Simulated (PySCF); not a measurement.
**C$_{5}$H$_{11}$NO$_{2}$Si$_{2}$ (SMILES O=C(O)C#CCN([SiH3])C[SiH3]): density, localisation and related maps**

```tsv
atom	x (Å)	y (Å)	z (Å)
O	3.5296	0.3439	-1.9980
C	3.4242	-0.2753	-0.9710
O	4.4542	-0.8880	-0.3689
C	2.1965	-0.4460	-0.2476
C	1.1544	-0.5841	0.3401
C	-0.1492	-0.6394	0.9710
N	-1.0143	0.4315	0.5397
Si	-1.0098	1.9434	1.3680
C	-1.3729	0.3603	-0.8651
Si	-2.3772	-1.1976	-1.3387
H	5.2651	-0.7499	-0.8831
H	-0.6093	-1.6086	0.7290
H	-0.0215	-0.5788	2.0556
H	-2.2921	2.5571	1.0264
H	0.0870	2.8611	1.0289
H	-0.9206	1.5806	2.7830
H	-1.9710	1.2438	-1.0913
H	-0.4725	0.4289	-1.4911
H	-3.2972	-1.5244	-0.2477
H	-3.1195	-0.9004	-2.5631
H	-1.4928	-2.3411	-1.5898
```

Geometry: GFN2-xTB.

Level of theory: PySCF, PBE0/pcSseg-1, SCF density, gas phase, non-relativistic.

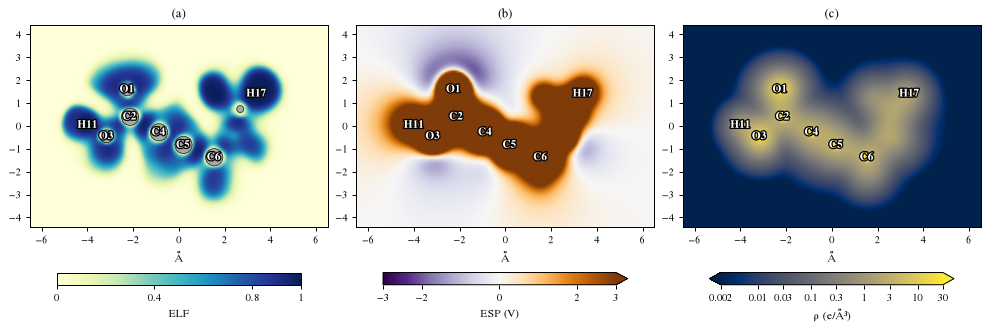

Figure 1. (a) electron localisation function; (b) molecular electrostatic potential; (c) total electron density on the plane of atoms O1, C2 and O3. Grey discs cover the atomic cores in the ELF map.

Describe what can be read from this map.

Answer. Atoms in the plane: O, C and H.
C–O (1.20 Å): ρ is about 3.3 e/Å³ halfway; the ELF peaks at about 0.85 between the atoms: a multiple bond.
C–C (1.20 Å): ρ at the midpoint is about 2.7 e/Å³; the ELF peaks at about 0.85 between the atoms (a multiple bond).
O–H (0.97 Å): ρ is about 3.7 e/Å³ halfway; the ELF climbs to about 1 towards the hydrogen, as it does in any bond to H: an ordinary covalent bond to hydrogen.
C–O (1.34 Å): the density is about 2.5 e/Å³ at the midpoint; the ELF peaks at about 0.90 between the atoms, as expected for a shared but strongly polarised pair.
The ELF also peaks beside O3, N7 and O1, away from the bonds: lone-pair regions.
In this plane, outside the dense part of the molecule, the potential is most negative (−2.0 V) near O1.

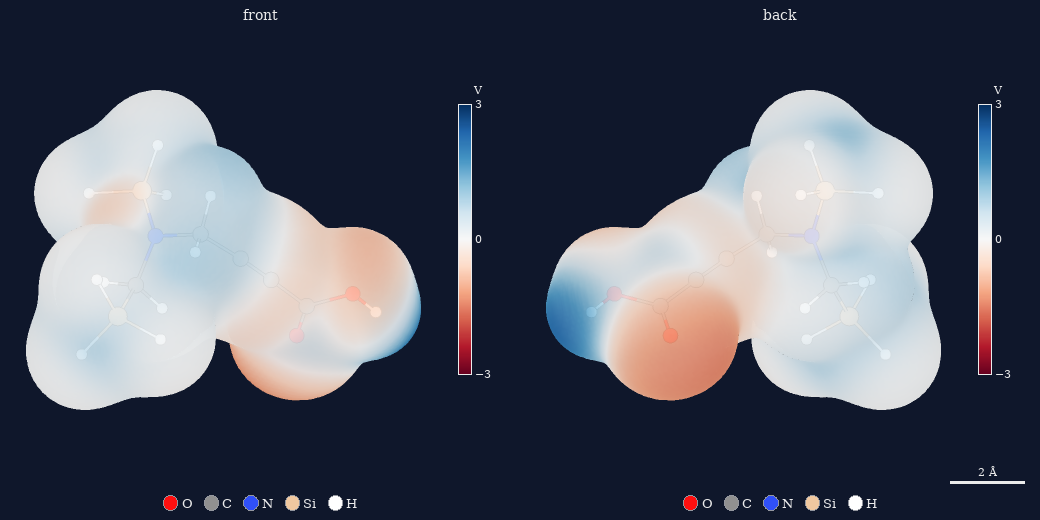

Figure 2. The electrostatic potential painted on the density surface at 0.001 e/bohr³, seen from the front and from behind; red is negative and blue positive.

Which sites attract a positive test charge, and which a negative one?

Answer. A positive charge is drawn to the negative regions and a negative charge to the positive ones. The most negative region (about −1.4 V) lies over O1, the most positive (about +2.2 V) over H11. O1 is a likely acceptor of a hydrogen bond.

How polar is the molecule by this calculation?

Answer. Its dipole moment is 1.41 D.

Timing: the PBE0/pcSseg-1 NMR shielding run behind this (21 atoms in its input) took 2.2 min of wall time on one thread of Arm Neoverse N1, with a peak memory of 1.1 GiB. The host was shared, so the time is rough.
